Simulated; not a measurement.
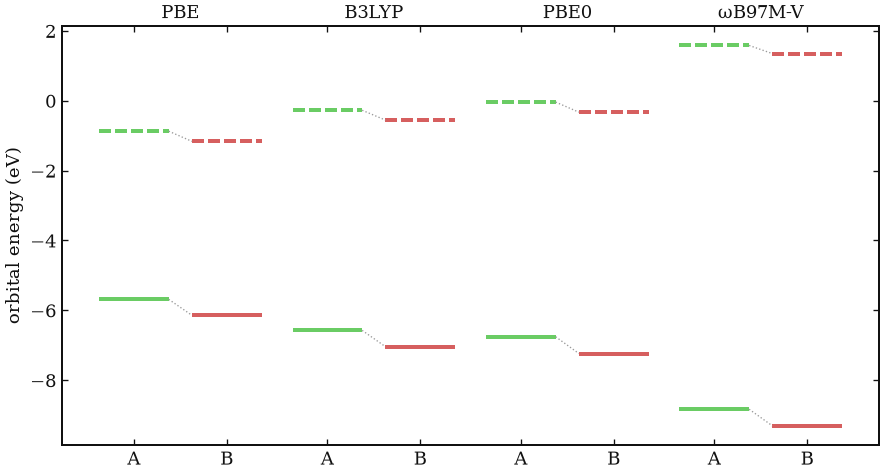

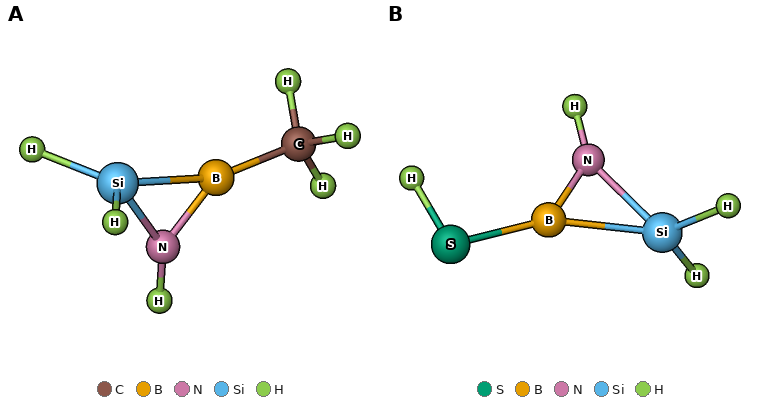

One change: A, CH₆BNSi (SMILES CB1N[SiH2]1), becomes B, BSiNH₄S (SMILES SB1N[SiH2]1). CH₃ on B is replaced by SH. HOMO (solid) and LUMO (dashed) computed in def2-TZVPP at PBE0-D4/def2-TZVP geometries, both minima by their frequencies, gas phase. Empty levels above zero depend strongly on the basis.

> What does the change do to HOMO and LUMO?

PBE: the HOMO falls by 0.46 eV, the LUMO falls by 0.29 eV, and the separation goes from 4.81 to 4.98 eV. B3LYP: the HOMO falls by 0.46 eV, the LUMO falls by 0.28 eV, and the separation goes from 6.30 to 6.49 eV. PBE0: the HOMO falls by 0.48 eV, the LUMO falls by 0.29 eV, and the separation goes from 6.72 to 6.91 eV. ωB97M-V: the HOMO falls by 0.47 eV, the LUMO falls by 0.23 eV, and the separation goes from 10.42 to 10.66 eV.

> Do the functionals agree on the effect?

They agree on the direction for both levels; the HOMO shift lies between −0.48 and −0.46 eV and the LUMO shift between −0.29 and −0.23 eV, while the separations themselves differ by up to 5.7 eV between functionals.
